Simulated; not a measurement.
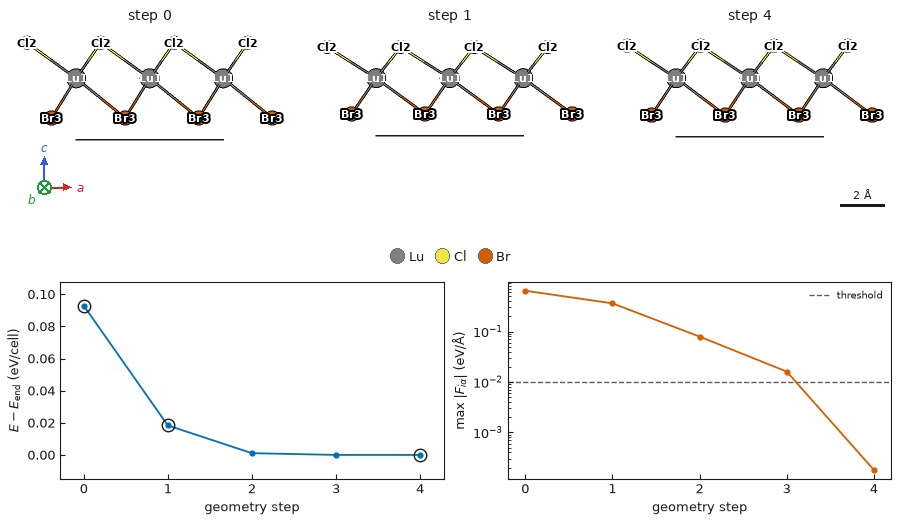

Frames of a relaxation of a slab of composition LuBrCl, marked on the history of the run. A ball-and-stick model of the 2 × 1 repeat of the cell, outlined in the plane, without the vacuum, seen along the b axis.

Method: DFT PBE+D3(BJ), scalar-relativistic, plane waves, PAW. Set-up: plane-wave cutoff 420 eV; k-point mesh 15 × 15 × 1; occupations gaussian; smearing width 0.1 eV; no spin polarisation; atoms relaxed in a fixed cell; force threshold 0.01 eV/Å; at most 40 steps.

**Describe the path.**

After 4 geometry steps the energy has fallen by 92.9 meV per cell of the calculation. The largest force component goes from 0.64 to 0.00018 eV/Å. Cl2 moves most relative to the layer's centre: 0.14 Å along the normal (−c). By element the largest moves are Cl 0.14 Å, Br 0.13 Å. Lu stays in place. The cell doesn't change. Some distances before and after: Lu1–Cl2 2.790 → 2.710 Å, Lu1–Br3 2.904 → 2.824 Å. Bond angles that change, for instance: Cl2–Lu1–Cl2 89.0° → 92.4°, Lu1–Cl2–Lu1 89.0° → 92.4°, Cl2–Lu1–Br3 93.2° → 90.0°. From step 0 to 1: Cl2 moves most (0.20 Å), energy −74.6 meV per cell of the calculation. From step 1 to 4: Cl2 moves most (0.06 Å), energy −18.4 meV per cell of the calculation.

```csv
step,"E − E(0), meV/atom","largest force component, eV/Å"
0,0.00,0.6438
1,-24.86,0.3616
2,-30.60,0.0794
3,-30.97,0.0161
4,-30.97,0.0002
```

Limits of the set-up: the cell has an odd number of electrons but was run without spin polarisation.

Time and hardware: the PBE+D3(BJ) relaxation behind this (3 atoms in its input) took 29 s (wall time) on 4 threads of AMD EPYC 9R14 (Zen 4), with a peak memory of 0.9 GiB. Command: `dft run input.yaml --threads 4 --pin off --max-ram 10240MiB --backend cpu --events-out ev --progress --plain --runs-dir out`. The host was shared, and the program was a development build.
